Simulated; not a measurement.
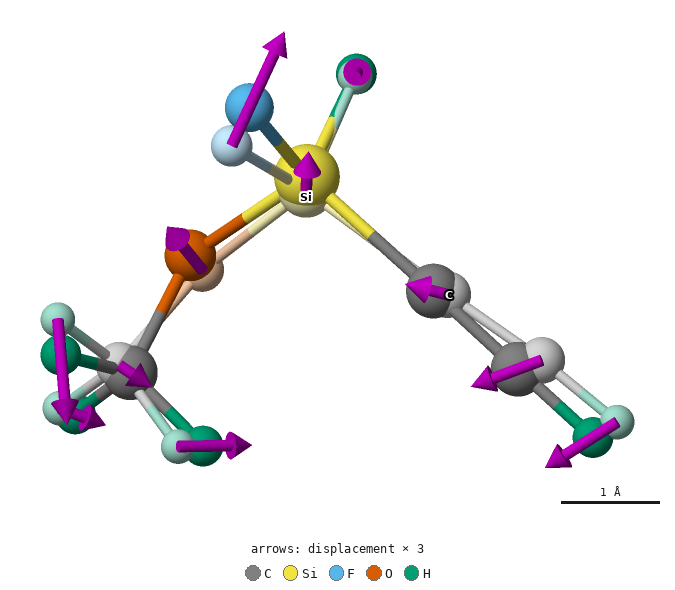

This is a relaxation of C3H5FOSi (coarse preliminary run). The starting structure is drawn faded, the final one solid; purple arrows show the displacements, magnified 3 times. The two geometries are superimposed by the best rigid fit.

Style: ball-and-stick. Shown at a tilt.

The start comes from a force field.

Level of theory: RKS PBE-D4/def2-SVP. Settings: force threshold 0.03 eV/Å; at most 200 steps.

Describe the change and its energy.

The F atom moves most after the best rigid fit: 0.43 Å. By element the largest moves are F 0.43 Å, H 0.38 Å, O 0.27 Å, C 0.26 Å, Si 0.15 Å. Some distances before and after: C–Si 1.901 → 1.834 Å, H–Si 1.429 → 1.486 Å, C–H 1.074 → 1.112 Å, C–H 1.045 → 1.083 Å. Bond angles that change, for instance: Si–O–C 119.4° → 125.5°, O–Si–H 111.8° → 107.0°, C–C–H 175.2° → 179.6°. Among other motions, groups turn about O–Si by about 25°. The energy falls by 5.49 kcal/mol in 9 geometry steps. The largest force component goes from 2.5 to 0.019 eV/Å. The run took about 40 core-seconds on a shared host.
